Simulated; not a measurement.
# Single-point calculation of SmMg₃

The run: single-point calculation of SmMg₃ (Fm-3m, 4 atoms in the cell). Method and program: DFT LDA+U, scalar-relativistic, plane waves, PAW, Ueff = 5 eV on Sm f.

The run did not end well. It belongs to a series of runs on one base structure; here: anisotropy by the force theorem.

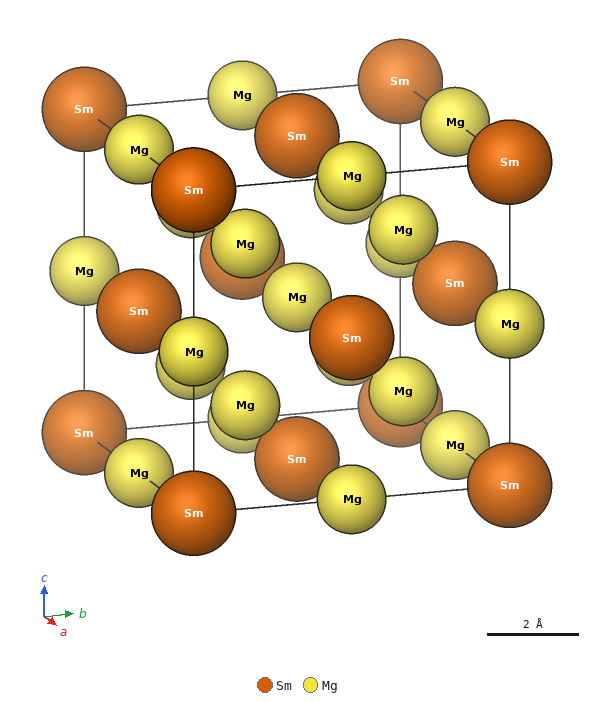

The structure (spheres-only view of the cell 4 times as large as that of the calculation, set on its symmetry axes, seen slightly off an axis). An atom can appear more than once, as a periodic image.

## The input
```yaml
crystal:
  lattice:
    - [0.0, 3.6854996141, 3.6854996141]
    - [3.6854996141, 0.0, 3.6854996141]
    - [3.6854996141, 3.6854996141, 0.0]
  atoms:
    - { symbol: Sm, position: [0.0, 0.0, 0.0], spin: 6.47 }
    - { symbol: Mg, position: [0.5, 0.5, 0.5] }
    - { symbol: Mg, position: [0.25, 0.25, 0.25] }
    - { symbol: Mg, position: [0.75, 0.75, 0.75] }
basis:
  ecutwfc: 420
  ecutrho_ratio: 4
kpoints:
  mp_grid: { grid: [8, 8, 8] }
hamiltonian:
  xc: lda
  hubbard: { sites: [{ species: Sm, l: f, u_eff: 5.0 }] }
scf:
  occupations: { method: gaussian, width: 0.05 }
  lower_state_search: "off"
output:
  forces: true
  stress: true
  eigenvalues: true
  populations: true
  hubbard: { sites: [{ species: Sm, l: f }] }
  eigenstates:
    nscf_kmesh: { grid: [8, 8, 8] }
    top_band: c64
    magnetocrystalline_anisotropy: {}
magnetization:
  spin_polarized: true
checkpoint:
  read: start.run
  write: ck
  compress: false
  write_wavefunctions: false
  write_every: 100000
```

Run as:
```bash
dft run input.yaml --threads 4 --pin off --max-ram 9216MiB --backend cpu --events-out ev --progress --plain --runs-dir out
```

## Log
```
Warning: checkpoint.read: spin seed differs: saved 576a0d1f09c6…, current 4a8dc68a1f50…; the loaded state replaces the seed-built initial guess (but the starting_ns of a DFT+U solve that opens without the state's occupation matrices), so the run may converge into the producing seed's basin, or, where the symmetry group that follows from this deck's starting moments and starting_ns does not hold the saved magnetisation, lose that magnetisation at its first build. Where atoms have moved since the state was saved, this difference can also decide whether moments are moved with them. A self-consistent run of this deck without the state starts from its starting moments and, under a DFT+U term, its starting_ns
checkpoint.read: the saved state is not known to keep all of this run's symmetry; the run is made under 16 of its 48 symmetry operations, on 59 k-points of its mesh in the place of 29
Sm: projections on atomic orbitals take those of the free atom [Kr 4d10] 4f6 5s2 5p6 5d0 6s2, of charge +0.00 (hamiltonian.pseudopotentials.projection_atoms); the dataset's partial waves leave at most 1.0e-3 of an orbital's norm unspanned inside its sphere
Mg: projections on atomic orbitals take those of the free atom [He] 2s2 2p6 3s2, of charge +0.00 (hamiltonian.pseudopotentials.projection_atoms); the dataset's partial waves leave at most 2.0e-8 of an orbital's norm unspanned inside its sphere
Engine: dft, aarch64-unknown-linux-gnu
Pseudopotentials: kind: paw
Pseudopotential: Sm, paw, valence charge 16, recommended cutoff 420 eV (normal), Sm.paw
Pseudopotential: Mg, paw, valence charge 10, recommended cutoff 420 eV (normal), Mg.paw
Functional definition: SPW92
  exchange = slater_x
  correlation = pw_c
Crystal: 4 atoms, lattice volume = 100.120 Å³
Basis set: ecut = 420 eV, 1917 PW (Γ)
Bands: 32, of which v1, the nominal top of the filled ones, is band 23 counted from 1 (22 counted from 0)
Symmetry: 16 space group operations
k-points: 59 of 512
Non-local potential: Sm, projectors of the file, l = 0: 3, l = 1: 2, l = 2: 2, l = 3: 3
Non-local potential: Mg, projectors of the file, l = 0: 3, l = 1: 2, l = 2: 1
PAW form: soft (Blöchl's): semilocal exchange-correlation on the pseudo side does not see the compensation charge
PAW frozen core: Sm, regenerated for the run's functional, and the local potential with it (the file was generated under x = pbe(κ = 0.804, μ = 0.2195149727645171), c = pbe(β = 0.06672455060314922))
PAW frozen core: Mg, regenerated for the run's functional, and the local potential with it (the file was generated under x = pbe(κ = 0.804, μ = 0.2195149727645171), c = pbe(β = 0.06672455060314922))
PAW one-centre angular grid: Sm, 590 points (default); XC on 64 Gauss nodes
PAW one-centre angular grid: Mg, 110 points (default); XC on 64 Gauss nodes
Initial density: read from a saved state, or passed on in memory by an earlier SCF of this step, an earlier step, the calling program or the single point that the run made first
Stability of the state it starts from, as read at its close in the collinear treatment: not read negative (Ritz values of 1 − χ₀K, real part plus size of imaginary part, from 0.71 to 0.88, by its mixing steps under the symmetry group of the SCF that read it); nothing settles its magnetic order
Starting moments: Σ|m| = 6.47 μB on 1 of 4 sites; this step starts from the density that it was given
Initial wavefunctions: pseudopotential atomic-orbital guess
Functional: x = slater, c = lda
iter 1 solved again at ethr=5.90e-8 eV; its pass at ethr=3.10e-3 eV (dr2=2.71e-5 eV) is discarded
SCF iter   1: F=—  HF=-13752.955287 eV  |F-HF|=—  |Δ(HF+E_count)|=         —  Δρ=3.44e-6 (↑3.44e-6 ↓2.34e-6)  dr2=1.29e-8  dr2_m=5.17e-9  M=6.273 μB ∫|m|=6.275 μB  β_m=0.30  ethr=5.90e-8  ⟨swp⟩=3.6  Hψ=25875  notcnv=0
preconditioner: auto → Kerker (q_TF=auto, 2.397 Å⁻¹)  [metal: Δε(μ)=0.015 eV  Ē_g=5.570 eV  σ=0.050 eV  W_gap=0.17  n_scr=14 (ndim 8)  ℏωp=13.9 eV  f_vac=0.000  D(μ)=3.00/eV (n_scr^D=14)]
spin=Collinear: Kerker preconditioning applied to the charge; magnetization (m = ρ↑ − ρ↓) channel mixes plain (no charge-response kernel on spin).
SCF iter   2: F=-13752.955287 eV  HF=-13752.955287 eV  |F-HF|=3.35e-9  |Δ(HF+E_count)|=   9.34e-9  Δρ=2.34e-6 (↑2.34e-6 ↓1.83e-6)  dr2=6.70e-9  dr2_m=2.78e-9  M=6.273 μB ∫|m|=6.275 μB  ethr=2.80e-11  ⟨swp⟩=6.8  Hψ=13530  notcnv=0
SCF 1 converged in 2 iterations: F = -13752.955287 eV  dr2 = 6.70e-9
  greatest PAW one-centre occupation: 1.000 electrons in one spin orbital (limit 2), on the Mg atom at site 3 (counted from 0), in its partial waves of l = 1
NSCF: frozen V_eff on 59 k-points
Magnetocrystalline anisotropy: 0 of 59 k-points coupled
SCF converged after 2 iterations
Magnetization: 6.2731 μB (26.1365 up, 19.8635 down)
Absolute magnetization: 6.2750 μB (∫|ρ↑−ρ↓|, with the PAW one-centre terms)
Spin contamination: 0.0132 ħ² per cell (⟨S²⟩ above its minimum at these occupations)
Per-site moments (μB) at R_I (Å): [(5.881410917011893, 1.3165912202224423), (0.00818212913150803, 1.3165912202224426), (0.0422280958133424, 1.3165912202224426), (0.042228095813342165, 1.3165912202224423)]
Free energy (F): -13752.955287 eV
Harris-Foulkes:  -13752.955287 eV  (|F-HF|=3.35e-9)
Internal energy: -13752.951541 eV  (E = F + TS)
E sigma→0 (E₀):  -13752.953414 eV
Entropy (-TS):   -0.003746 eV (-0.937 meV/atom)
Fermi energy:    7.306201 eV
--- Per-component energies (eV) ---
  E_band       = -1081.274516
  E_kinetic    = 558.459905
  E_local      = -6390.806950  (includes V_loc(G=0)·N_el)
  E_nonlocal   = 709.198938
  E_hartree    = 2335.690972
  E_xc         = -257.354884
  E_vxc        = -299.633895  (∫ρ·V_xc dr)
  E_hubbard    = 0.161337  (on-site DFT+U / exact-exchange correction)
  E_vhub       = -14.571614  (the Hubbard potential's part of the band-sum identity)
  E_paw        = -6851.612008  (= ΣΔE_a)
  E_vpaw       = -315.297846  (= ΣTr[D̂ρ^β])
  E_aug_tail   = 0.000001  (compensation charges beyond the density's cutoff)
  E_ewald      = -3858.130395
  E_core_change = 1.441543  (= ΣΔE_core)
  E_smearing   = -0.003746  (= −TS)
  E_closure    = 0.000000  (closes the sum)
  Σ components = -13752.955287   (vs F -13752.955287, Δ=0.00e0)
--- Forces (eV/Å), atoms counted from 1 ---
  atom   1  Sm     0.00000000     0.00000000    -0.00000000
  atom   2  Mg     0.00000000     0.00000000    -0.00000000
  atom   3  Mg     0.00000000     0.00000000     0.00000000
  atom   4  Mg     0.00000000     0.00000000     0.00000000
  max |Σ_I F_I| component: 1.39e-17 eV/Å
--- Stress (GPa, compression-positive) ---
       -0.199282       0.000000       0.000000
        0.000000      -0.199282       0.000000
        0.000000       0.000000      -0.305557
  P = ⅓ Tr σ = -0.2347 GPa (-2.347 kbar)
--- Band table (eV; the first three rows and the last of 118) ---
  k-point 0 ↑: bands = ["-67.6140", "-67.6128", "-67.4756", "-35.0443", "-35.0437", "-35.0437", "-35.0422", "-35.0416", "-35.0416", "-34.9007", "-34.9007", "-34.9001", "-31.6682", "-11.4315", "-11.4315", "-11.4280", "1.3529", "5.6726", "5.7530", "5.7530", "5.9581", "6.1267", "6.1267", "6.9820", "6.9820", "6.9823", "8.7427", "8.7483", "9.7560", "9.7560", "9.7709", "9.9172"]
  k-point 1 ↑: bands = ["-67.6138", "-67.6128", "-67.4756", "-35.0443", "-35.0437", "-35.0436", "-35.0422", "-35.0417", "-35.0416", "-34.9007", "-34.9007", "-34.9001", "-31.6680", "-11.4366", "-11.4323", "-11.4296", "1.5080", "5.6615", "5.7478", "5.7632", "5.9602", "6.0997", "6.1184", "6.5724", "7.0379", "7.0497", "8.4218", "8.4335", "9.3793", "10.3019", "10.3092", "10.4487"]
  k-point 2 ↑: bands = ["-67.6135", "-67.6128", "-67.4758", "-35.0441", "-35.0436", "-35.0434", "-35.0424", "-35.0419", "-35.0418", "-34.9007", "-34.9006", "-34.9001", "-31.6675", "-11.4505", "-11.4342", "-11.4317", "1.9586", "5.4290", "5.7221", "5.7910", "5.9015", "6.0172", "6.0552", "6.1048", "7.0400", "7.0565", "8.2956", "8.3282", "8.9026", "10.7895", "10.8630", "10.9677"]
  k-point 58 ↓: bands = ["-67.6064", "-67.6060", "-67.4758", "-35.0365", "-35.0365", "-35.0365", "-35.0329", "-35.0329", "-35.0325", "-34.9004", "-34.9004", "-34.8998", "-29.1219", "-9.5459", "-9.5133", "-9.5133", "4.0883", "4.6679", "5.6263", "7.3286", "7.3286", "8.3732", "10.3798", "10.3798", "10.5680", "13.1235", "13.4971", "14.1732", "14.1732", "14.2320", "14.4141", "14.5714"]
Occupation matrices written to [file]
--- Löwdin populations: 4 sites ---
  site symbol       q [e]    m [muB]
     0     Sm     17.9517     6.2704
     1     Mg      9.0133    -0.0214
     2     Mg      9.0641    -0.0093
     3     Mg      9.0641    -0.0093
  spilling = 0.019715 (of n_electrons = 46.000000)
--- Occupation matrices: 1 shell (run DFT+U table (all-electron-ortho-atomic); ε = 1.16e-3) ---
  Sm0 f_4F: site group Oh (m-3m)
  Sm0 f_4F up     Tr n = 5.9490  λ = 0.003 0.986 0.986 0.992 0.994 0.994 0.994  [z(x2-y2) 1.00 (T2u 1.00) T2u(1.00) | 2× xz2 0.27 (T2u 0.99) T2u(0.99) | z3 1.00 (T1u 1.00) T1u(1.00) | 3× xyz 0.33 (T1u 0.66) T1u(0.66)]
  Sm0 f_4F dn     Tr n = 0.0088  λ = 0.001 0.001 0.001 0.001 0.002 0.002 0.002  [7× z3 0.14 (T1u 0.43) T1u(0.43)]
  Tr n, λ and their labels are of the run-group-symmetrised matrices; stabiliser: 16 of 96 elements of G0×{1,Θ} (closed), max defect 2.7e-15 at τ = 2.5e-4
Error: eigenstates: no magnetocrystalline anisotropy is made: a magnetisation across the run's, or on a Hubbard shell a current within its spins, of those that the spin–orbit coupling raises, lowers the energy: the state is no minimum against it. The table stands
```

## File populations.tsv
```
# site	symbol	l	j	q_up	q_dn
# orbitals = lowdin
# n_electrons = 46.000000
# spilling = 0.019715
# projection_atom_Sm: [Kr 4d10] 4f6 5s2 5p6 5d0 6s2
# projection_atom_Mg: [He] 2s2 2p6 3s2
0	Sm	0_5S	-	0.987490	0.989715
0	Sm	0_6S	-	0.487606	0.453539
0	Sm	1_5P	-	2.996636	2.991885
0	Sm	2_5D	-	1.687179	1.395991
0	Sm	3_4F	-	5.952135	0.009552
1	Mg	0_2S	-	0.997825	0.997739
1	Mg	0_3S	-	0.498158	0.519688
1	Mg	1_2P	-	2.999938	2.999923
2	Mg	0_2S	-	0.995752	0.995555
2	Mg	0_3S	-	0.531843	0.541370
2	Mg	1_2P	-	2.999792	2.999750
3	Mg	0_2S	-	0.995752	0.995555
3	Mg	0_3S	-	0.531843	0.541370
3	Mg	1_2P	-	2.999792	2.999750
```

## Outcome

```json
{"quantity": "outcome", "value": "ended with an error"}
{"quantity": "space group (tolerance 0.01 Å)", "value": "Fm-3m (225)"}
{"quantity": "electrons treated", "value": "46"}
{"quantity": "free energy", "value": "−13752.9553 eV"}
{"quantity": "Fermi energy", "value": "7.306 eV"}
{"quantity": "net moment of the cell", "value": "6.27 μB"}
{"quantity": "integrated absolute moment", "value": "6.28 μB"}
{"quantity": "pressure", "value": "−0.23 GPa"}
{"quantity": "largest force (length of the vector)", "value": "under 0.001 eV/Å"}
{"quantity": "hardware", "value": "4 threads of Arm Neoverse V1, 24 GiB of memory available, shared host"}
{"quantity": "wall time", "value": "21 s (CPU time 80 s)"}
{"quantity": "peak memory", "value": "1 GiB"}
```

The run ended with an error: “eigenstates: no magnetocrystalline anisotropy is made: a magnetisation across the run's, or on a Hubbard shell a current within its spins, of those that the spin–orbit coupling raises, lowers the energy: the state is no minimum against it. The table stands” The program warns: an analysis step after the SCF failed; the state was not tested for a lower one.
